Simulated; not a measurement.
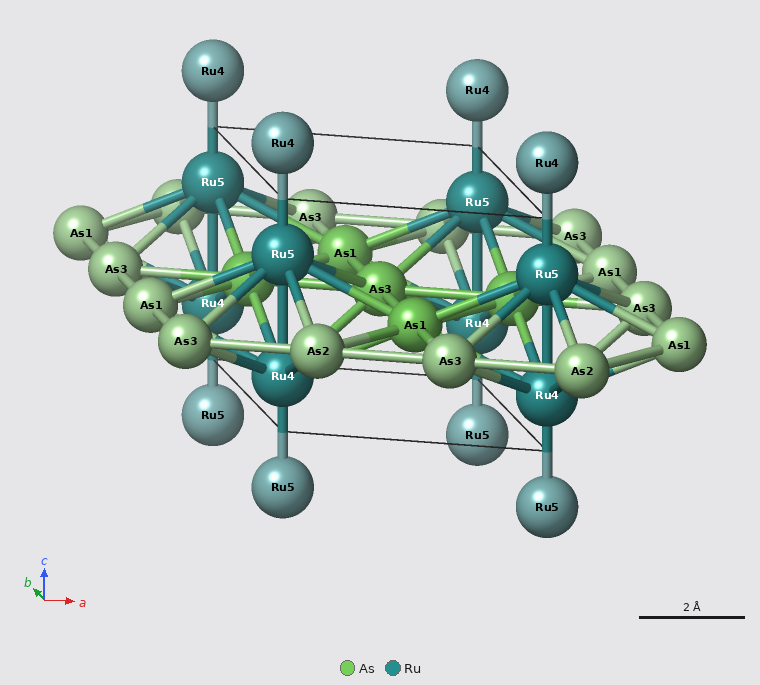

**Figure 1.** The input geometry of run 1 (ball-and-stick view of the cell of the calculation, seen slightly off an axis; neighbours outside the cell are drawn fainter; atoms are numbered from 1 in the order of the input). An atom can appear more than once, as a periodic image. Near neighbours in the periodic cell (some may lie outside the picture): As has 4 As at 2.63 Å and 4 Ru at 2.89 Å; Ru has 6 As at 2.89 Å and 2 Ru at 2.22 to 2.42 Å.

# Ru2As3: a failed or faulty run and its cure

System: Ru2As3 (P6/mmm, 5 atoms in the cell).
Method of run 1: DFT, PBE, plane waves, PAW, no spin polarisation.

The structure was made by a generator, so it may or may not be a known phase. Some settings of this run were made unusual or wrong on purpose. Text and figures count atoms from 1; the logs count them from 0 in places.

### Input file, run 1
```yaml
crystal:
  lattice:
    - [5.2572335389, 0.0, 0.0]
    - [-2.6286167694, 4.5528977983, 0.0]
    - [0.0, 0.0, 4.642669514]
  atoms:
    - { symbol: As, position: [0.5, 0.0, 0.5] }
    - { symbol: As, position: [0.0, 0.5, 0.5] }
    - { symbol: As, position: [0.5, 0.5, 0.5] }
    - { symbol: Ru, position: [0.0, 0.0, 0.2393746894] }
    - { symbol: Ru, position: [0.0, 0.0, 0.7606253106] }
basis:
  ecutwfc: 420
kpoints:
  mp_grid: { grid: [12, 11, 9] }
hamiltonian:
  xc: pbe
scf:
  occupations: { method: gaussian, width: 0.1 }
  max_iter: 80
output:
  forces: true
  eigenvalues: true
  stress: true
relax:
  adjacent_minimum: "off"
  f_tol: 0.01
  max_steps: 80
  cell: { stress_tol: 0.05 }
```

Launched with:
```bash
dft run input.yaml --threads 1 --pin off --max-ram 2560MiB --backend cpu --events-out ev --progress --plain --runs-dir out
```

Hardware: 1 thread of AMD EPYC (Zen 5), 16 GiB of memory available, shared host.

### Output, shortened to warnings, some set-up lines, iterations and results (run 1)
```
Warning: crystal.symmetry: narrowed to the stabiliser of the k-point mesh — unitary ops 24 → 4; excluded 20 operations that carry a point of the 12×11×9 mesh (shift [0, 0, 0]) off the mesh (the run samples exactly the mesh kpoints.mp_grid names, as under crystal.symmetry.detect: false, and its converged state has the mesh's symmetry, not the crystal's; ε∞, the Born charges and the force constants …
Basis set: ecut = 420 eV, 2169 PW (Γ), exchange–correlation on 72×72×64 points (8 copies of the dense FFT grid, shifted against one another)
Symmetry: 4 space group operations
k-points: 335 of 1188
Initial density: superposition of atomic densities (neutral atoms: chi_scale 0, normalization atom), corrected by the library's trained network
[...]
SCF iter   1: F=—  HF=-26321.228971 eV  |F-HF|=—  |Δ(HF+E_count)|=         —  Δρ=7.56e-3  dr2=5.44e-2  ethr=1.77e-3  ⟨swp⟩=6.0  Hψ=54983  notcnv=0  defer=3
SCF iter   2: F=—  HF=-26321.232953 eV  |F-HF|=—  |Δ(HF+E_count)|=   3.98e-3  Δρ=2.99e-3  dr2=1.12e-2  ethr=7.07e-5  ⟨swp⟩=2.0  Hψ=25207  notcnv=0  defer=367
SCF iter   3: F=—  HF=-26321.231592 eV  |F-HF|=—  |Δ(HF+E_count)|=   1.36e-3  Δρ=1.09e-3  dr2=2.04e-3  ethr=1.46e-5  ⟨swp⟩=2.0  Hψ=27257  notcnv=0  defer=367
SCF iter   4: F=—  HF=-26321.231207 eV  |F-HF|=—  |Δ(HF+E_count)|=   3.86e-4  Δρ=2.83e-4  dr2=9.13e-5  ethr=2.65e-6  ⟨swp⟩=2.0  Hψ=23096  notcnv=0  defer=367
SCF iter   5: F=—  HF=-26321.231206 eV  |F-HF|=—  |Δ(HF+E_count)|=   8.77e-7  Δρ=5.36e-5  dr2=3.92e-6  ethr=1.19e-7  ⟨swp⟩=2.0  Hψ=27780  notcnv=0  defer=365
[... 23 lines ...]
SCF iter   2: F=—  HF=-26321.241849 eV  |F-HF|=—  |Δ(HF+E_count)|=   8.47e-6  Δρ=5.17e-6  dr2=1.16e-8  ethr=5.32e-11  ⟨swp⟩=3.0  Hψ=35093  notcnv=0
SCF iter   3: F=—  HF=-26321.241849 eV  |F-HF|=—  |Δ(HF+E_count)|=   8.01e-9  Δρ=8.17e-7  dr2=1.90e-10  ethr=1.51e-11  ⟨swp⟩=2.0  Hψ=28491  notcnv=0
SCF iter   4: F=-26321.241849 eV  HF=-26321.241849 eV  |F-HF|=7.28e-12  |Δ(HF+E_count)|=   3.11e-9  Δρ=1.54e-7  dr2=2.13e-11  ethr=1.00e-12  ⟨swp⟩=6.5  Hψ=62654  notcnv=0
SCF 5 converged in 4 iterations: F = -26321.241849 eV  dr2 = 2.13e-11
relax step   5: F+E_penalty+E_count = -26321.24184908 eV  Δ(F+E_penalty+E_count) = +5.686e-5 eV  max|allowed force component| = 8.406e-4 eV/Å  Δτ_max = 0.0000 Å  P = -0.006 …
basis re-selected at this cell: Δ(F+E_penalty+E_count) = +5.686e-5 eV, ΔP = +0.000 GPa vs the last step (what re-selecting the basis moved, of the pressure what is left beyond the Pulay correction that the steps carried, after the strain that the cell walked since its last selection, with what the …
SCF converged after 4 iterations
Free energy (F): -26321.241849 eV
Harris-Foulkes:  -26321.241849 eV  (|F-HF|=7.28e-12)
Internal energy: -26321.224633 eV  (E = F + TS)
E sigma→0 (E₀):  -26321.233241 eV
Entropy (-TS):   -0.017216 eV (-3.443 meV/atom)
Fermi energy:    10.953984 eV
--- Per-component energies (eV) ---
  E_band       = -1172.881788
  E_kinetic    = 1339.668520
  E_local      = -10198.572059  (includes V_loc(G=0)·N_el)
  E_nonlocal   = -1318.007542
  E_hartree    = 4732.496146
  E_xc         = -615.706220
  E_vxc        = -711.683073  (∫ρ·V_xc dr)
  E_paw        = -12428.466166  (= ΣΔE_a)
  E_vpaw       = 250.720455  (= ΣTr[D̂ρ^β])
  E_aug_tail   = -0.000307  (compensation charges beyond the density's cutoff)
  E_ewald      = -7832.637005
  E_smearing   = -0.017216  (= −TS)
  E_closure    = -0.000000  (closes the sum)
  Σ components = -26321.241849   (vs F -26321.241849, Δ=0.00e0)
--- Forces (eV/Å), atoms counted from 1 ---
  atom   1  As     0.00000000    -0.00000000     0.00000000
  atom   2  As     0.00000000     0.00000000     0.00000000
  atom   3  As     0.00000000     0.00000000     0.00000000
  atom   4  Ru    -0.00000000     0.00000000    -0.00084057
  atom   5  Ru     0.00000000    -0.00000000     0.00084057
  max |Σ_I F_I| component: 5.04e-29 eV/Å
--- Stress (GPa, compression-positive) ---
       -0.002614       0.007814       0.000000
        0.007814      -0.026680       0.000000
        0.000000       0.000000       0.010267
  P = ⅓ Tr σ = -0.0063 GPa (-0.063 kbar)
--- Relaxed structure (4 steps of the walk, 4 accepted, 1 SCFs on fresh bases) ---
  F+E_penalty+E_count = -26321.24184908 eV   max|allowed force component| = 8.406e-4 eV/Å   (the final SCF, on the basis selected at the relaxed cell)
  cell:  # Å, volume = 111.2757 Å³
    - [5.277823544069373, 0.0035255922101841675, -3.201132837006165e-32]
    - [-2.63585851956711, 4.564813225085243, 7.615922839084992e-33]
    - [-2.8269244123767024e-32, -8.555165984824232e-33, 4.616946291369523]
  atoms:
[...]
```

Q: Diagnose this run and give a change of the input that cures it.

A: This input holds a deliberate fault: a mesh that breaks the symmetry (`kpoints.mp_grid.grid`). The mesh lacks the symmetry of the lattice, so spurious forces and shear stress can appear. The run converged all the same; its numbers are those of the faulty input and shouldn't be used. Warnings of the run: the k-point mesh lowers the symmetry that the run can use.

A run of the same system that converges differs from this input as follows (lines with − go, lines with + come):
```diff
-  mp_grid: { grid: [12, 11, 9] }
+  mp_grid: { grid: [12, 12, 8] }
-  max_iter: 80
```

### Output, shortened to warnings, some set-up lines, iterations and results (run 2)
```
Basis set: ecut = 420 eV, 2169 PW (Γ), exchange–correlation on 72×72×64 points (8 copies of the dense FFT grid, shifted against one another)
Symmetry: 24 space group operations
k-points: 95 of 1152
Initial density: superposition of atomic densities (neutral atoms: chi_scale 0, normalization atom), corrected by the library's trained network
[...]
SCF iter   1: F=—  HF=-26321.186162 eV  |F-HF|=—  |Δ(HF+E_count)|=         —  Δρ=7.01e-3  dr2=7.32e-2  ethr=1.77e-3  ⟨swp⟩=6.0  Hψ=15605  notcnv=0
SCF iter   2: F=—  HF=-26321.186574 eV  |F-HF|=—  |Δ(HF+E_count)|=   4.13e-4  Δρ=2.73e-3  dr2=4.88e-3  ethr=9.51e-5  ⟨swp⟩=2.0  Hψ=6823  notcnv=0  defer=103
SCF iter   3: F=—  HF=-26321.187631 eV  |F-HF|=—  |Δ(HF+E_count)|=   1.06e-3  Δρ=1.11e-3  dr2=1.45e-3  ethr=6.34e-6  ⟨swp⟩=2.0  Hψ=7923  notcnv=0  defer=103
SCF iter   4: F=—  HF=-26321.187481 eV  |F-HF|=—  |Δ(HF+E_count)|=   1.50e-4  Δρ=3.64e-4  dr2=1.84e-4  ethr=1.89e-6  ⟨swp⟩=2.0  Hψ=5414  notcnv=0  defer=103
SCF iter   5: F=—  HF=-26321.187491 eV  |F-HF|=—  |Δ(HF+E_count)|=   9.45e-6  Δρ=8.90e-5  dr2=1.03e-5  ethr=2.39e-7  ⟨swp⟩=2.0  Hψ=5375  notcnv=0  defer=103
[... 26 lines ...]
SCF iter   3: F=—  HF=-26321.193887 eV  |F-HF|=—  |Δ(HF+E_count)|=   2.38e-9  Δρ=8.19e-7  dr2=4.87e-10  ethr=2.75e-12  ⟨swp⟩=2.0  Hψ=7956  notcnv=0
SCF iter   4: F=—  HF=-26321.193887 eV  |F-HF|=—  |Δ(HF+E_count)|=   1.51e-9  Δρ=3.63e-7  dr2=5.20e-11  ethr=1.00e-12  ⟨swp⟩=2.0  Hψ=5933  notcnv=0
SCF iter   5: F=-26321.193887 eV  HF=-26321.193887 eV  |F-HF|=1.09e-11  |Δ(HF+E_count)|=  1.24e-10  Δρ=1.49e-7  dr2=1.70e-11  ethr=1.00e-12  ⟨swp⟩=5.0  Hψ=17166  notcnv=0
SCF 5 converged in 5 iterations: F = -26321.193887 eV  dr2 = 1.70e-11
relax step   5: F+E_penalty+E_count = -26321.19388691 eV  Δ(F+E_penalty+E_count) = -3.335e-5 eV  max|allowed force component| = 4.551e-4 eV/Å  Δτ_max = 0.0000 Å  P = -0.020 …
basis re-selected at this cell: Δ(F+E_penalty+E_count) = -3.335e-5 eV, ΔP = -0.000 GPa vs the last step (what re-selecting the basis moved, of the pressure what is left beyond the Pulay correction that the steps carried, after the strain that the cell walked since its last selection, with what the …
SCF converged after 5 iterations
Free energy (F): -26321.193887 eV
Harris-Foulkes:  -26321.193887 eV  (|F-HF|=1.09e-11)
Internal energy: -26321.168720 eV  (E = F + TS)
E sigma→0 (E₀):  -26321.181303 eV
Entropy (-TS):   -0.025167 eV (-5.033 meV/atom)
Fermi energy:    10.940872 eV
--- Per-component energies (eV) ---
  E_band       = -1174.129461
  E_kinetic    = 1339.558829
  E_local      = -10214.042544  (includes V_loc(G=0)·N_el)
  E_nonlocal   = -1317.967857
  E_hartree    = 4739.596923
  E_xc         = -615.632370
  E_vxc        = -711.583455  (∫ρ·V_xc dr)
  E_paw        = -12428.484993  (= ΣΔE_a)
  E_vpaw       = 250.711995  (= ΣTr[D̂ρ^β])
  E_aug_tail   = -0.000304  (compensation charges beyond the density's cutoff)
  E_ewald      = -7824.196403
  E_smearing   = -0.025167  (= −TS)
  E_closure    = -0.000000  (closes the sum)
  Σ components = -26321.193887   (vs F -26321.193887, Δ=0.00e0)
--- Forces (eV/Å), atoms counted from 1 ---
  atom   1  As     0.00000000     0.00000000     0.00000000
  atom   2  As     0.00000000     0.00000000     0.00000000
  atom   3  As     0.00000000     0.00000000     0.00000000
  atom   4  Ru    -0.00000000    -0.00000000    -0.00045510
  atom   5  Ru     0.00000000     0.00000000     0.00045510
  max |Σ_I F_I| component: 3.16e-30 eV/Å
--- Stress (GPa, compression-positive) ---
       -0.023036      -0.000000       0.000000
       -0.000000      -0.023036      -0.000000
        0.000000      -0.000000      -0.014177
  P = ⅓ Tr σ = -0.0201 GPa (-0.201 kbar)
--- Relaxed structure (4 steps of the walk, 4 accepted, 1 SCFs on fresh bases) ---
  F+E_penalty+E_count = -26321.19388691 eV   max|allowed force component| = 4.551e-4 eV/Å   (the final SCF, on the basis selected at the relaxed cell)
  cell:  # Å, volume = 111.4524 Å³
    - [5.268285686024464, -2.8927816559383335e-11, -6.3180253360604e-34]
    - [-2.6341428429871794, 4.562469238505578, -1.9943173646503976e-33]
    - [-5.5794560770592806e-34, -2.355770343647252e-33, 4.636818681627321]
  atoms:
[...]
```

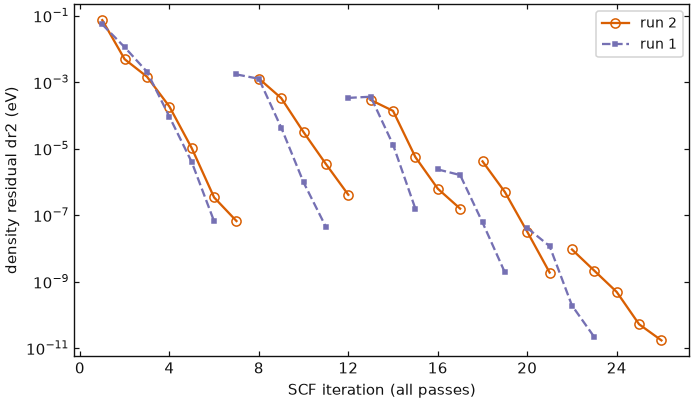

**Figure 2.** Convergence of the two runs: density residual dr2 against the SCF iteration. A break in a curve parts two SCF passes. Run 2 takes 26 iterations in all, and run 1 takes 23.

### The two runs side by side

| quantity | run 1 | run 2 |
| --- | --- | --- |
| outcome | converged | converged |
| free energy per atom (eV) | −5264.2484 | −5264.2388 |
| energy per atom, smearing taken to zero (eV) | −5264.2466 | −5264.2363 |
| gap on the mesh (eV) | 0.00 | 0.00 |
| pressure (GPa) | −0.01 | −0.02 |
| volume per atom (Å³) | 22.26 | 22.29 |
| largest force (eV/Å) | 0.001 | 0.000 |
| SCF iterations | 23 | 26 |
| irreducible k-points | 335 | 95 |
| wall time (shared host) | 1.9 min | 36 s |

The free energy of run 2 is 9.6 meV per atom higher, which comes mainly from the change of mesh; a solver setting shouldn't move a converged energy. The volume per atom goes from 22.26 to 22.29 Å³. The SCF takes 26 iterations over all geometry steps against 23. The irreducible k-points go from 335 to 95. On the same kind of shared host run 2 took about 0.31 times as long.
